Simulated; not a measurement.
# The band structure of 1T-ZrSSe 5 layers

1T-ZrSSe 5 layers, with a = 3.689 Å in the plane. The bands below were calculated with the PBE functional (a plane-wave cutoff of 420 eV and 12 × 12 × 1 k-points). Zero is the top of the valence band.

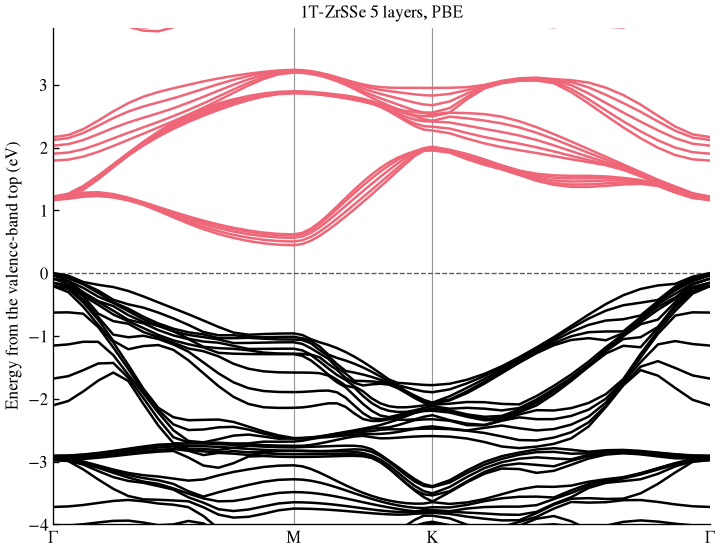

**Where on the path is the highest filled state?** At Γ.

**Where is the bottom of the conduction band?** At M.

**Is the gap on this path direct, and how large is it?** Indirect, 0.45 eV; the smallest vertical gap is 1.16 eV.

Gaps from PBE tend to fall short of measured ones, often by a third or more. The run leaves out spin–orbit coupling, which splits some of these bands by up to a few tenths of an eV.

The run (SCF, bands and DOS, PBE-D3(BJ), ZrSeS, 15 atoms, k-mesh 12×12×1, cutoff 420 eV) took 95 s on 4 threads of Arm Neoverse V2, shared host.
